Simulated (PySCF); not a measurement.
# C6H16N (charge +1): what the fields show

Input

```
{"job": {"kind": "nmr", "xc": "PBE0", "basis": "pcSseg-1"}, "charge": 1, "multiplicity": 1}
C      2.513393    -0.211806    -0.220832
C      1.359874     0.181804     0.671305
N      0.020164    -0.029901     0.022302
C     -1.043961     0.836013     0.635054
C     -0.965900     2.272756     0.175431
C     -0.373912    -1.480277     0.000658
C     -1.390326    -1.796435    -1.071004
H      2.513897    -1.279935    -0.481964
H      3.454889    -0.010380     0.309232
H      2.530933     0.380920    -1.148813
H      1.338936    -0.391586     1.609911
H      1.418823     1.246423     0.932973
H      0.116384     0.265784    -0.957961
H     -2.010825     0.394253     0.361474
H     -0.929881     0.736928     1.724854
H     -1.779287     2.840621     0.648289
H     -0.024056     2.765827     0.455890
H     -1.100953     2.358312    -0.914357
H     -0.741992    -1.712175     1.011042
H      0.547270    -2.056021    -0.158276
H     -1.006678    -1.563929    -2.076914
H     -2.347394    -1.274818    -0.927401
H     -1.604665    -2.874128    -1.048121
```

Launched as:

```sh
OMP_NUM_THREADS=1 python probes_run.py task.json out
```

Geometry: PBE0-D3(BJ)/def2-SVP.

These are results of PBE0/pcSseg-1, SCF density, gas phase, non-relativistic in PySCF, not measurements.

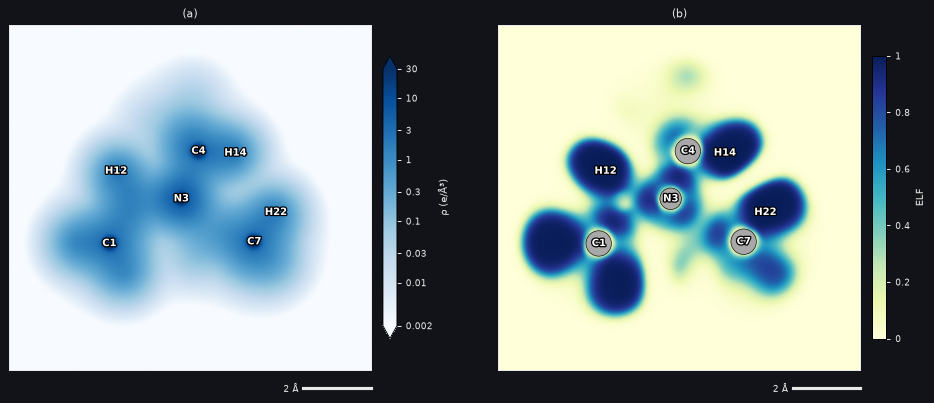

Figure 1. (a) total electron density; (b) ELF on the plane of atoms N3, C4 and H14. Grey discs cover the atomic cores in the ELF map.

Question: Interpret the plot.

Answer:
- The plane passes through C, N and H nuclei.
- C–N (1.50 Å): the density is about 1.8 e/Å³ at the midpoint; the ELF peaks at about 0.95 between the atoms, as expected for a shared electron pair.
- C–H (1.10 Å): ρ at the midpoint is about 2 e/Å³; the ELF climbs to about 1 towards the hydrogen, as it does in any bond to H (a covalent bond by its length).

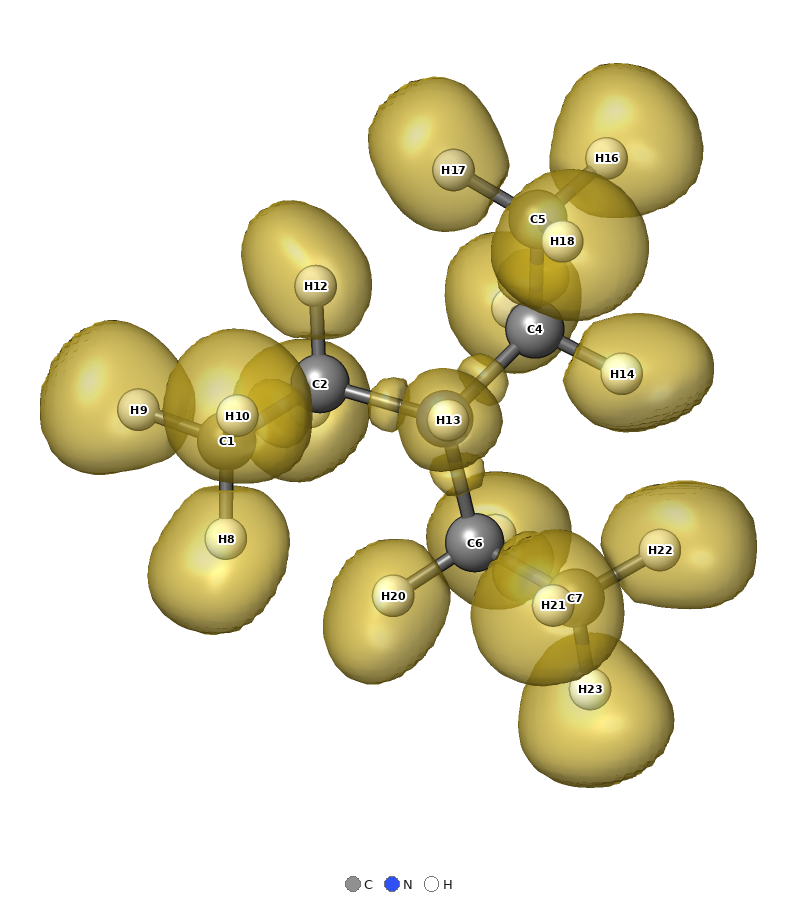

Figure 2. Isosurface of the electron localisation function at 0.85 (yellow), seen across its widest extent. Core shells and regions of very low density are left out.

Question: Identify the bonds, lone pairs and shells in this picture.

Answer: The ELF exceeds this value in three regions between bonded C–C atoms (shared pairs), three regions between bonded C–N atoms (shared pairs) and 16 regions around hydrogen nuclei.


 C–C (1.51 Å): the ELF peaks at about 0.95 between the atoms: a shared electron pair.

The PBE0/pcSseg-1 NMR shielding run behind this (23 atoms in its input) took 59 s (wall time) on one thread of Intel Xeon Platinum 8259CL, with a peak memory of 1.2 GiB. The host was shared with other jobs.
